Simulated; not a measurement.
# Run report: InNH₂F, molecular dynamics (part 1 of 3)

InNH₂F, multiplicity 2, computed with UKS CAM-B3LYP/def2-mTZVP.

It belongs to a series of runs on one base structure; here: dynamics from the highest image of the converged band. Figures and captions count atoms from 1; the log counts them from 0 in places.

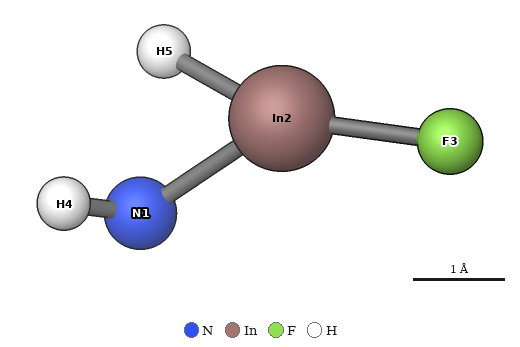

The structure as given in the input (ball-and-stick view, seen at a tilt; atoms are numbered from 1 in the order of the input). Sticks mark near contacts. Bond lengths as drawn: F–In 1.95 Å, H–In 1.82 Å, H–N 1.03 Å and In–N 2.07 Å.

**Summary**

```tsv
quantity	value
outcome	finished
mean temperature over the second half	2477 K
trajectory	200 steps, 100 fs
ensemble	nve
temperature in the input	300.0 K
time step	0.5 fs
potential energy (last step)	−9411.0806 eV
mean-field energy (last step)	−9411.0806 eV
⟨S²⟩ (last step)	0.759
largest force (length of the vector) (last step)	1.964 eV/Å
hardware	2 threads of AMD EPYC (Zen 3), 16 GiB of memory available, shared host
wall time	6.7 min (CPU time 13 min)
peak memory	0.24 GiB
```

So short a trajectory is not equilibrated.

**Input file**
```yaml
crystal:
  periodic: [false, false, false]
  atoms:
    - { symbol: "N", position_ang: [-0.841011, 0.173796, -0.94431] }
    - { symbol: In, position_ang: [0.574044, -0.292876, 0.494833] }
    - { symbol: F, position_ang: [1.805849, -1.727197, 0.988041] }
    - { symbol: H, position_ang: [-1.709758, 0.462328, -0.465697] }
    - { symbol: H, position_ang: [0.170875, 1.383949, -0.072867] }
magnetization:
  spin_polarized: true
  initial_magnetization: 1
basis:
  gaussian: { orbitals: def2-mTZVP }
hamiltonian:
  xc: cam_b3lyp
md:
  timestep: 0.5
  n_steps: 200
  ensemble: nve
  temperature: 300.0
  initial_velocities: maxwell_boltzmann
  seed: 5897
```

Launched with:
```bash
dft run input.yaml --threads 2 --pin off --max-ram 3072MiB --backend cpu --events-out ev --progress --plain --runs-dir out
```

**Output**
```
Engine: dft, x86_64-unknown-linux-gnu
Functional definition: CAM-B3LYP
  parameter alpha = 0.19
  parameter beta = 0.46
  parameter omega = 0.33/bohr
  parameter ac = 0.81
  exchange = (1 - alpha - beta)*b88_x + beta*b88_x_sr(omega) + alpha*exact_x + beta*exact_x_lr(omega)
  correlation = (1 - ac)*vwn5_c + ac*lyp_c
865 factors; integrals over basis functions are off by at most 5.0e-4 eV
266 factors; integrals over basis functions are off by at most 6.0e-7 eV
mean field evaluation 1: about -9399.0878 eV, gradient 5.2e1 eV
mean field evaluation 2: about -9354.0251 eV, gradient 9.7e1 eV
mean field evaluation 4: about -9409.5703 eV, gradient 1.3e1 eV
mean field evaluation 8: about -9410.1614 eV, gradient 4.9e-1 eV
mean field evaluation 16: about -9410.1745 eV, gradient 7.6e-3 eV
mean field -9410.17450569 eV, -345.8175346387 hartree, gradient 3.4e-5 eV, S^2 0.778611; 0 other end points of the search recorded, 0 dependent functions left out
the calculation of the forces begins
reference -9410.17462668 eV, -345.8175390852 hartree; 20, 19 occupied and 60, 61 virtual orbitals, 865 factors
md step     0: t =     0.00 fs  T =   300.0 K  F+E_penalty+E_count = -9410.17450569 eV  E_kin = 0.116334 eV  conserved = -9410.05817169 eV  (39 SCF iters)
these checks for a lower state are left out or cut short: starts, cluster_reference, orbital_swaps, neighbouring_geometries, increment
865 factors; integrals over basis functions are off by at most 5.0e-4 eV
266 factors; integrals over basis functions are off by at most 6.0e-7 eV
mean field evaluation 32: about -9410.1744 eV, gradient 2.2e-5 eV
mean field -9410.17441797 eV, -345.8175314149 hartree, gradient 2.2e-5 eV, S^2 0.778379; 0 other end points of the search recorded, 0 dependent functions left out
the calculation of the forces begins
reference -9410.17453900 eV, -345.8175358627 hartree; 20, 19 occupied and 60, 61 virtual orbitals, 865 factors
md step     1: t =     0.50 fs  T =   299.8 K  F+E_penalty+E_count = -9410.17441797 eV  E_kin = 0.116250 eV  conserved = -9410.05816822 eV  (48 SCF iters)
[... from here on the SCF iterations and repeated set-up lines of each step are left out, up to the last step ...]
md step     2: t =     1.00 fs  T =   299.0 K  F+E_penalty+E_count = -9410.17409163 eV  E_kin = 0.115931 eV  conserved = -9410.05816090 eV  (41 SCF iters)
md step     3: t =     1.50 fs  T =   297.8 K  F+E_penalty+E_count = -9410.17363872 eV  E_kin = 0.115488 eV  conserved = -9410.05815107 eV  (41 SCF iters)
md step     4: t =     2.00 fs  T =   296.8 K  F+E_penalty+E_count = -9410.17321372 eV  E_kin = 0.115074 eV  conserved = -9410.05813998 eV  (40 SCF iters)
md step     5: t =     2.50 fs  T =   296.2 K  F+E_penalty+E_count = -9410.17299513 eV  E_kin = 0.114867 eV  conserved = -9410.05812836 eV  (41 SCF iters)
md step     6: t =     3.00 fs  T =   296.7 K  F+E_penalty+E_count = -9410.17317541 eV  E_kin = 0.115059 eV  conserved = -9410.05811599 eV  (41 SCF iters)
md step     7: t =     3.50 fs  T =   298.8 K  F+E_penalty+E_count = -9410.17396318 eV  E_kin = 0.115861 eV  conserved = -9410.05810220 eV  (40 SCF iters)
md step     8: t =     4.00 fs  T =   303.0 K  F+E_penalty+E_count = -9410.17559441 eV  E_kin = 0.117508 eV  conserved = -9410.05808613 eV  (40 SCF iters)
md step     9: t =     4.50 fs  T =   310.2 K  F+E_penalty+E_count = -9410.17834639 eV  E_kin = 0.120279 eV  conserved = -9410.05806732 eV  (39 SCF iters)
md step    10: t =     5.00 fs  T =   321.1 K  F+E_penalty+E_count = -9410.18254562 eV  E_kin = 0.124500 eV  conserved = -9410.05804603 eV  (39 SCF iters)
md step    11: t =     5.50 fs  T =   336.6 K  F+E_penalty+E_count = -9410.18856390 eV  E_kin = 0.130540 eV  conserved = -9410.05802350 eV  (39 SCF iters)
md step    12: t =     6.00 fs  T =   357.9 K  F+E_penalty+E_count = -9410.19680004 eV  E_kin = 0.138798 eV  conserved = -9410.05800165 eV  (41 SCF iters)
md step    13: t =     6.50 fs  T =   386.0 K  F+E_penalty+E_count = -9410.20765066 eV  E_kin = 0.149668 eV  conserved = -9410.05798276 eV  (41 SCF iters)
md step    14: t =     7.00 fs  T =   421.6 K  F+E_penalty+E_count = -9410.22147608 eV  E_kin = 0.163507 eV  conserved = -9410.05796892 eV  (42 SCF iters)
md step    15: t =     7.50 fs  T =   465.7 K  F+E_penalty+E_count = -9410.23856886 eV  E_kin = 0.180607 eV  conserved = -9410.05796166 eV  (40 SCF iters)
md step    16: t =     8.00 fs  T =   518.8 K  F+E_penalty+E_count = -9410.25913127 eV  E_kin = 0.201169 eV  conserved = -9410.05796192 eV  (42 SCF iters)
md step    17: t =     8.50 fs  T =   581.0 K  F+E_penalty+E_count = -9410.28326360 eV  E_kin = 0.225294 eV  conserved = -9410.05796913 eV  (41 SCF iters)
md step    18: t =     9.00 fs  T =   652.4 K  F+E_penalty+E_count = -9410.31096630 eV  E_kin = 0.252984 eV  conserved = -9410.05798273 eV  (42 SCF iters)
md step    19: t =     9.50 fs  T =   732.8 K  F+E_penalty+E_count = -9410.34214851 eV  E_kin = 0.284146 eV  conserved = -9410.05800217 eV  (52 SCF iters)
md step    20: t =    10.00 fs  T =   821.6 K  F+E_penalty+E_count = -9410.37663804 eV  E_kin = 0.318611 eV  conserved = -9410.05802665 eV  (41 SCF iters)
md step    21: t =    10.50 fs  T =   918.4 K  F+E_penalty+E_count = -9410.41418926 eV  E_kin = 0.356133 eV  conserved = -9410.05805593 eV  (42 SCF iters)
md step    22: t =    11.00 fs  T =  1022.2 K  F+E_penalty+E_count = -9410.45448397 eV  E_kin = 0.396394 eV  conserved = -9410.05808999 eV  (40 SCF iters)
md step    23: t =    11.50 fs  T =  1132.1 K  F+E_penalty+E_count = -9410.49712839 eV  E_kin = 0.439000 eV  conserved = -9410.05812880 eV  (41 SCF iters)
md step    24: t =    12.00 fs  T =  1246.8 K  F+E_penalty+E_count = -9410.54165151 eV  E_kin = 0.483480 eV  conserved = -9410.05817183 eV  (41 SCF iters)
md step    25: t =    12.50 fs  T =  1364.9 K  F+E_penalty+E_count = -9410.58751169 eV  E_kin = 0.529294 eV  conserved = -9410.05821782 eV  (41 SCF iters)
md step    26: t =    13.00 fs  T =  1485.0 K  F+E_penalty+E_count = -9410.63411547 eV  E_kin = 0.575851 eV  conserved = -9410.05826488 eV  (40 SCF iters)
md step    27: t =    13.50 fs  T =  1605.4 K  F+E_penalty+E_count = -9410.68084823 eV  E_kin = 0.622538 eV  conserved = -9410.05831067 eV  (41 SCF iters)
md step    28: t =    14.00 fs  T =  1724.6 K  F+E_penalty+E_count = -9410.72711133 eV  E_kin = 0.668758 eV  conserved = -9410.05835301 eV  (41 SCF iters)
md step    29: t =    14.50 fs  T =  1841.2 K  F+E_penalty+E_count = -9410.77235658 eV  E_kin = 0.713966 eV  conserved = -9410.05839060 eV  (41 SCF iters)
md step    30: t =    15.00 fs  T =  1953.9 K  F+E_penalty+E_count = -9410.81610842 eV  E_kin = 0.757685 eV  conserved = -9410.05842327 eV  (41 SCF iters)
md step    31: t =    15.50 fs  T =  2061.8 K  F+E_penalty+E_count = -9410.85796923 eV  E_kin = 0.799518 eV  conserved = -9410.05845152 eV  (41 SCF iters)
md step    32: t =    16.00 fs  T =  2163.9 K  F+E_penalty+E_count = -9410.89761251 eV  E_kin = 0.839136 eV  conserved = -9410.05847611 eV  (47 SCF iters)
md step    33: t =    16.50 fs  T =  2259.7 K  F+E_penalty+E_count = -9410.93477002 eV  E_kin = 0.876272 eV  conserved = -9410.05849804 eV  (47 SCF iters)
md step    34: t =    17.00 fs  T =  2348.5 K  F+E_penalty+E_count = -9410.96921624 eV  E_kin = 0.910698 eV  conserved = -9410.05851814 eV  (47 SCF iters)
md step    35: t =    17.50 fs  T =  2429.8 K  F+E_penalty+E_count = -9411.00075699 eV  E_kin = 0.942221 eV  conserved = -9410.05853616 eV  (47 SCF iters)
md step    36: t =    18.00 fs  T =  2503.2 K  F+E_penalty+E_count = -9411.02923054 eV  E_kin = 0.970679 eV  conserved = -9410.05855132 eV  (46 SCF iters)
md step    37: t =    18.50 fs  T =  2568.3 K  F+E_penalty+E_count = -9411.05451693 eV  E_kin = 0.995954 eV  conserved = -9410.05856317 eV  (45 SCF iters)
md step    38: t =    19.00 fs  T =  2625.1 K  F+E_penalty+E_count = -9411.07654825 eV  E_kin = 1.017978 eV  conserved = -9410.05857051 eV  (45 SCF iters)
md step    39: t =    19.50 fs  T =  2673.5 K  F+E_penalty+E_count = -9411.09532211 eV  E_kin = 1.036749 eV  conserved = -9410.05857315 eV  (46 SCF iters)
md step    40: t =    20.00 fs  T =  2713.7 K  F+E_penalty+E_count = -9411.11090263 eV  E_kin = 1.052331 eV  conserved = -9410.05857193 eV  (45 SCF iters)
md step    41: t =    20.50 fs  T =  2746.0 K  F+E_penalty+E_count = -9411.12340693 eV  E_kin = 1.064839 eV  conserved = -9410.05856830 eV  (45 SCF iters)
md step    42: t =    21.00 fs  T =  2770.7 K  F+E_penalty+E_count = -9411.13298432 eV  E_kin = 1.074420 eV  conserved = -9410.05856383 eV  (47 SCF iters)
md step    43: t =    21.50 fs  T =  2788.3 K  F+E_penalty+E_count = -9411.13979028 eV  E_kin = 1.081230 eV  conserved = -9410.05856025 eV  (54 SCF iters)
md step    44: t =    22.00 fs  T =  2799.0 K  F+E_penalty+E_count = -9411.14396122 eV  E_kin = 1.085403 eV  conserved = -9410.05855807 eV  (46 SCF iters)
md step    45: t =    22.50 fs  T =  2803.3 K  F+E_penalty+E_count = -9411.14560399 eV  E_kin = 1.087047 eV  conserved = -9410.05855725 eV  (47 SCF iters)
md step    46: t =    23.00 fs  T =  2801.2 K  F+E_penalty+E_count = -9411.14479624 eV  E_kin = 1.086239 eV  conserved = -9410.05855731 eV  (46 SCF iters)
md step    47: t =    23.50 fs  T =  2792.9 K  F+E_penalty+E_count = -9411.14159607 eV  E_kin = 1.083039 eV  conserved = -9410.05855675 eV  (46 SCF iters)
md step    48: t =    24.00 fs  T =  2778.6 K  F+E_penalty+E_count = -9411.13605911 eV  E_kin = 1.077504 eV  conserved = -9410.05855510 eV  (46 SCF iters)
md step    49: t =    24.50 fs  T =  2758.5 K  F+E_penalty+E_count = -9411.12824659 eV  E_kin = 1.069694 eV  conserved = -9410.05855263 eV  (46 SCF iters)
md step    50: t =    25.00 fs  T =  2732.7 K  F+E_penalty+E_count = -9411.11822282 eV  E_kin = 1.059673 eV  conserved = -9410.05854976 eV  (46 SCF iters)
md step    51: t =    25.50 fs  T =  2701.3 K  F+E_penalty+E_count = -9411.10604640 eV  E_kin = 1.047499 eV  conserved = -9410.05854730 eV  (45 SCF iters)
md step    52: t =    26.00 fs  T =  2664.4 K  F+E_penalty+E_count = -9411.09175453 eV  E_kin = 1.033208 eV  conserved = -9410.05854663 eV  (46 SCF iters)
md step    53: t =    26.50 fs  T =  2622.1 K  F+E_penalty+E_count = -9411.07534421 eV  E_kin = 1.016796 eV  conserved = -9410.05854821 eV  (46 SCF iters)
md step    54: t =    27.00 fs  T =  2574.2 K  F+E_penalty+E_count = -9411.05676452 eV  E_kin = 0.998213 eV  conserved = -9410.05855164 eV  (46 SCF iters)
md step    55: t =    27.50 fs  T =  2520.4 K  F+E_penalty+E_count = -9411.03592219 eV  E_kin = 0.977366 eV  conserved = -9410.05855594 eV  (46 SCF iters)
md step    56: t =    28.00 fs  T =  2460.5 K  F+E_penalty+E_count = -9411.01269768 eV  E_kin = 0.954138 eV  conserved = -9410.05855995 eV  (46 SCF iters)
md step    57: t =    28.50 fs  T =  2394.2 K  F+E_penalty+E_count = -9410.98696956 eV  E_kin = 0.928409 eV  conserved = -9410.05856093 eV  (46 SCF iters)
md step    58: t =    29.00 fs  T =  2321.1 K  F+E_penalty+E_count = -9410.95864946 eV  E_kin = 0.900092 eV  conserved = -9410.05855744 eV  (44 SCF iters)
md step    59: t =    29.50 fs  T =  2241.4 K  F+E_penalty+E_count = -9410.92771076 eV  E_kin = 0.869163 eV  conserved = -9410.05854782 eV  (46 SCF iters)
md step    60: t =    30.00 fs  T =  2155.0 K  F+E_penalty+E_count = -9410.89421331 eV  E_kin = 0.835682 eV  conserved = -9410.05853142 eV  (46 SCF iters)
md step    61: t =    30.50 fs  T =  2062.5 K  F+E_penalty+E_count = -9410.85831551 eV  E_kin = 0.799807 eV  conserved = -9410.05850833 eV  (45 SCF iters)
md step    62: t =    31.00 fs  T =  1964.5 K  F+E_penalty+E_count = -9410.82027632 eV  E_kin = 0.761798 eV  conserved = -9410.05847858 eV  (47 SCF iters)
md step    63: t =    31.50 fs  T =  1861.9 K  F+E_penalty+E_count = -9410.78045471 eV  E_kin = 0.722012 eV  conserved = -9410.05844239 eV  (45 SCF iters)
md step    64: t =    32.00 fs  T =  1755.9 K  F+E_penalty+E_count = -9410.73930935 eV  E_kin = 0.680910 eV  conserved = -9410.05839983 eV  (46 SCF iters)
md step    65: t =    32.50 fs  T =  1648.0 K  F+E_penalty+E_count = -9410.69740034 eV  E_kin = 0.639050 eV  conserved = -9410.05835060 eV  (46 SCF iters)
md step    66: t =    33.00 fs  T =  1539.8 K  F+E_penalty+E_count = -9410.65539347 eV  E_kin = 0.597098 eV  conserved = -9410.05829501 eV  (46 SCF iters)
md step    67: t =    33.50 fs  T =  1433.4 K  F+E_penalty+E_count = -9410.61406148 eV  E_kin = 0.555828 eV  conserved = -9410.05823370 eV  (53 SCF iters)
md step    68: t =    34.00 fs  T =  1330.9 K  F+E_penalty+E_count = -9410.57427684 eV  E_kin = 0.516108 eV  conserved = -9410.05816834 eV  (46 SCF iters)
md step    69: t =    34.50 fs  T =  1234.9 K  F+E_penalty+E_count = -9410.53698746 eV  E_kin = 0.478885 eV  conserved = -9410.05810199 eV  (46 SCF iters)
md step    70: t =    35.00 fs  T =  1147.9 K  F+E_penalty+E_count = -9410.50317182 eV  E_kin = 0.445133 eV  conserved = -9410.05803857 eV  (46 SCF iters)
md step    71: t =    35.50 fs  T =  1072.2 K  F+E_penalty+E_count = -9410.47377778 eV  E_kin = 0.415795 eV  conserved = -9410.05798236 eV  (47 SCF iters)
md step    72: t =    36.00 fs  T =  1010.1 K  F+E_penalty+E_count = -9410.44965346 eV  E_kin = 0.391716 eV  conserved = -9410.05793762 eV  (47 SCF iters)
md step    73: t =    36.50 fs  T =   963.4 K  F+E_penalty+E_count = -9410.43147921 eV  E_kin = 0.373572 eV  conserved = -9410.05790764 eV  (47 SCF iters)
md step    74: t =    37.00 fs  T =   933.0 K  F+E_penalty+E_count = -9410.41971238 eV  E_kin = 0.361818 eV  conserved = -9410.05789432 eV  (38 SCF iters)
md step    75: t =    37.50 fs  T =   919.7 K  F+E_penalty+E_count = -9410.41455338 eV  E_kin = 0.356655 eV  conserved = -9410.05789793 eV  (38 SCF iters)
md step    76: t =    38.00 fs  T =   923.3 K  F+E_penalty+E_count = -9410.41593859 eV  E_kin = 0.358022 eV  conserved = -9410.05791697 eV  (38 SCF iters)
md step    77: t =    38.50 fs  T =   942.8 K  F+E_penalty+E_count = -9410.42356085 eV  E_kin = 0.365612 eV  conserved = -9410.05794871 eV  (38 SCF iters)
md step    78: t =    39.00 fs  T =   977.2 K  F+E_penalty+E_count = -9410.43691169 eV  E_kin = 0.378922 eV  conserved = -9410.05798963 eV  (38 SCF iters)
md step    79: t =    39.50 fs  T =  1024.6 K  F+E_penalty+E_count = -9410.45533609 eV  E_kin = 0.397300 eV  conserved = -9410.05803604 eV  (38 SCF iters)
md step    80: t =    40.00 fs  T =  1083.1 K  F+E_penalty+E_count = -9410.47808984 eV  E_kin = 0.420005 eV  conserved = -9410.05808503 eV  (39 SCF iters)
md step    81: t =    40.50 fs  T =  1150.8 K  F+E_penalty+E_count = -9410.50438925 eV  E_kin = 0.446255 eV  conserved = -9410.05813413 eV  (44 SCF iters)
md step    82: t =    41.00 fs  T =  1225.6 K  F+E_penalty+E_count = -9410.53345155 eV  E_kin = 0.475270 eV  conserved = -9410.05818154 eV  (45 SCF iters)
md step    83: t =    41.50 fs  T =  1305.6 K  F+E_penalty+E_count = -9410.56452547 eV  E_kin = 0.506300 eV  conserved = -9410.05822582 eV  (45 SCF iters)
md step    84: t =    42.00 fs  T =  1389.1 K  F+E_penalty+E_count = -9410.59691639 eV  E_kin = 0.538651 eV  conserved = -9410.05826551 eV  (43 SCF iters)
md step    85: t =    42.50 fs  T =  1474.3 K  F+E_penalty+E_count = -9410.63001000 eV  E_kin = 0.571711 eV  conserved = -9410.05829927 eV  (44 SCF iters)
md step    86: t =    43.00 fs  T =  1560.1 K  F+E_penalty+E_count = -9410.66329365 eV  E_kin = 0.604968 eV  conserved = -9410.05832597 eV  (45 SCF iters)
md step    87: t =    43.50 fs  T =  1645.3 K  F+E_penalty+E_count = -9410.69637310 eV  E_kin = 0.638028 eV  conserved = -9410.05834506 eV  (45 SCF iters)
md step    88: t =    44.00 fs  T =  1729.4 K  F+E_penalty+E_count = -9410.72897922 eV  E_kin = 0.670622 eV  conserved = -9410.05835680 eV  (45 SCF iters)
md step    89: t =    44.50 fs  T =  1811.8 K  F+E_penalty+E_count = -9410.76096110 eV  E_kin = 0.702599 eV  conserved = -9410.05836243 eV  (47 SCF iters)
md step    90: t =    45.00 fs  T =  1892.6 K  F+E_penalty+E_count = -9410.79226370 eV  E_kin = 0.733900 eV  conserved = -9410.05836395 eV  (47 SCF iters)
md step    91: t =    45.50 fs  T =  1971.6 K  F+E_penalty+E_count = -9410.82289448 eV  E_kin = 0.764531 eV  conserved = -9410.05836354 eV  (47 SCF iters)
md step    92: t =    46.00 fs  T =  2048.9 K  F+E_penalty+E_count = -9410.85288657 eV  E_kin = 0.794524 eV  conserved = -9410.05836301 eV  (52 SCF iters)
md step    93: t =    46.50 fs  T =  2124.7 K  F+E_penalty+E_count = -9410.88226693 eV  E_kin = 0.823903 eV  conserved = -9410.05836402 eV  (46 SCF iters)
md step    94: t =    47.00 fs  T =  2198.8 K  F+E_penalty+E_count = -9410.91103314 eV  E_kin = 0.852666 eV  conserved = -9410.05836686 eV  (47 SCF iters)
md step    95: t =    47.50 fs  T =  2271.3 K  F+E_penalty+E_count = -9410.93914568 eV  E_kin = 0.880775 eV  conserved = -9410.05837113 eV  (39 SCF iters)
md step    96: t =    48.00 fs  T =  2341.9 K  F+E_penalty+E_count = -9410.96653354 eV  E_kin = 0.908158 eV  conserved = -9410.05837588 eV  (39 SCF iters)
md step    97: t =    48.50 fs  T =  2410.5 K  F+E_penalty+E_count = -9410.99310918 eV  E_kin = 0.934729 eV  conserved = -9410.05838010 eV  (39 SCF iters)
md step    98: t =    49.00 fs  T =  2476.7 K  F+E_penalty+E_count = -9411.01878420 eV  E_kin = 0.960401 eV  conserved = -9410.05838329 eV  (39 SCF iters)
md step    99: t =    49.50 fs  T =  2540.3 K  F+E_penalty+E_count = -9411.04347856 eV  E_kin = 0.985093 eV  conserved = -9410.05838546 eV  (39 SCF iters)
md step   100: t =    50.00 fs  T =  2601.3 K  F+E_penalty+E_count = -9411.06712093 eV  E_kin = 1.008734 eV  conserved = -9410.05838718 eV  (39 SCF iters)
md step   101: t =    50.50 fs  T =  2659.4 K  F+E_penalty+E_count = -9411.08963946 eV  E_kin = 1.031250 eV  conserved = -9410.05838968 eV  (45 SCF iters)
md step   102: t =    51.00 fs  T =  2714.3 K  F+E_penalty+E_count = -9411.11094562 eV  E_kin = 1.052552 eV  conserved = -9410.05839381 eV  (46 SCF iters)
```
